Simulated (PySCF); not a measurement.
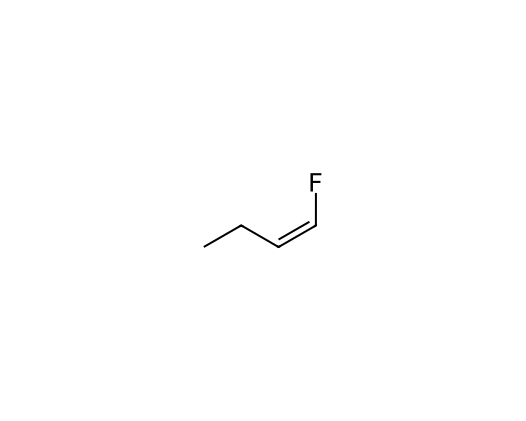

2D structure.

Write the SMILES.

CC/C=C\F

Give the formula, hydrogens included.

C4H7F.

An optimisation with PBE0-D3(BJ)/def2-SVP gave a structure of which point group?

C1. Other conformers may differ.

The parts below concern this one geometry. Atoms keep their numbers from picture to picture. The geometry was computed by an optimisation with PBE0-D3(BJ)/def2-SVP. No frequency run is at hand to confirm it as a minimum.

Shape

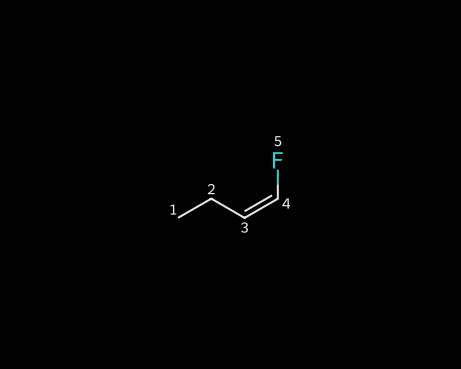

Skeletal drawing with numbered atoms; wedges and dashes mark any stereocentres. The configuration is that of a computed structure (PBE0-D3(BJ)/def2-SVP).

What are the Cahn–Ingold–Prelog descriptors?

C3=C4: Z.

Levels of theory compared

No frequency run is at hand to confirm it as a minimum. Program: PySCF 2.14.0.

Tabulate HOMO energy (eV), HOMO–LUMO gap (eV) at these levels: PBE0/6-31+G*; PBE0/aug-cc-pVDZ; PBE0/def2-TZVP; PBE0/def2-TZVPD.

| level | HOMO energy (eV) | HOMO–LUMO gap (eV) |
| --- | --- | --- |
| PBE0/6-31+G* | −7.19 | 7.51 |
| PBE0/aug-cc-pVDZ | −7.21 | 7.14 |
| PBE0/def2-TZVP | −7.19 | 7.69 |
| PBE0/def2-TZVPD | −7.22 | 7.46 |

Dipole moment

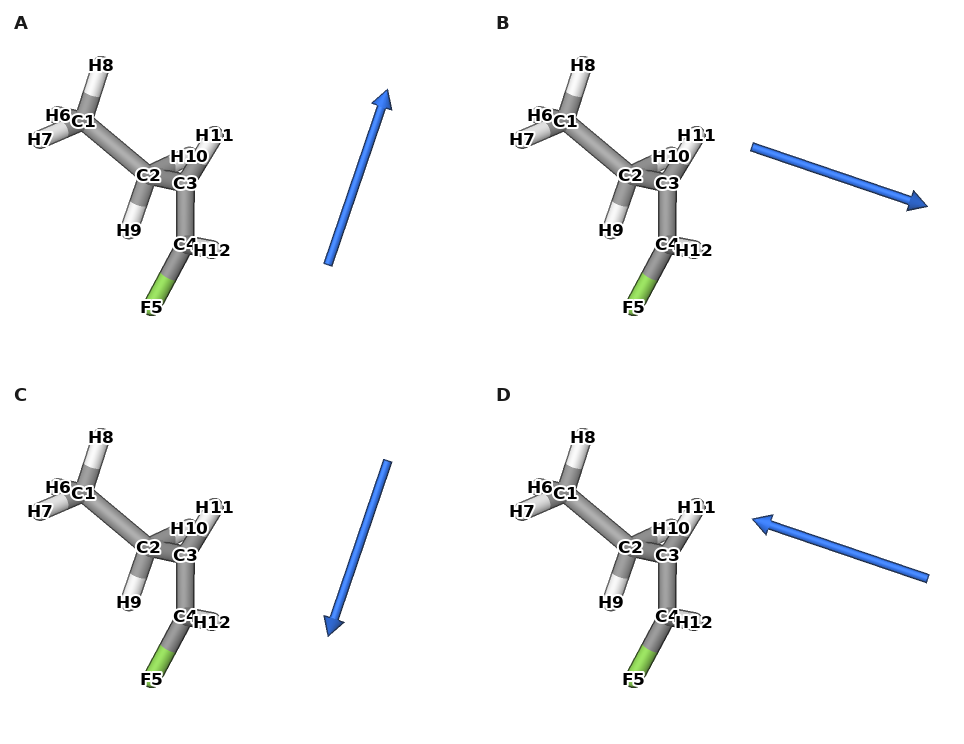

The same molecule four times, each with an arrow. No frequency run is at hand to confirm it as a minimum. Level of theory: PBE0/def2-TZVPD, gas phase (PySCF 2.14.0).

Which arrow points along the dipole moment, from the negative to the positive end?

A. The dipole moment is 1.30 D; it points from the side of F5 to the side of H8 (the outermost atoms at the two ends).

Excitation

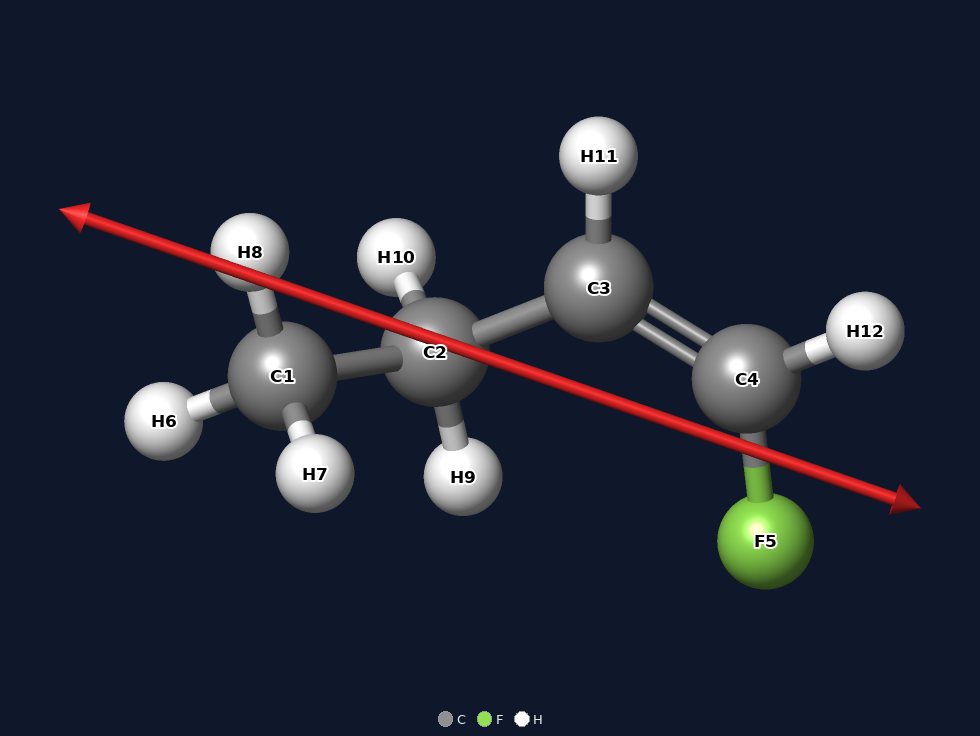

The double arrow shows the direction of the transition dipole to excited singlet state 4 (its length means nothing). No frequency run is at hand to confirm it as a minimum. Method: TDDFT PBE0/6-31+G*, vertical, gas phase, core orbitals frozen in the response (PySCF 2.14.0).

How is the transition polarised?

Close to the long direction C1···F5.

Where does the transition lie, and how strong is it?

7.43 eV (167 nm), oscillator strength 0.12, mainly HOMO → LUMO+4 (weight 0.51); transition dipole 2.07 D.

Wall-clock times with 12 atoms in the input: TDDFT PBE0/6-31+G*, 9.1 s; TDDFT PBE0/aug-cc-pVDZ, 17 s; TDDFT PBE0/def2-TZVP, 17 s; PBE0-D3(BJ)/def2-SVP geometry optimisation, 22 s; TDDFT PBE0/def2-TZVPD, 31 s. They ran on one thread of Arm Neoverse V2. The times give a sense of scale, and aren't a controlled comparison. The hosts were shared with other jobs.
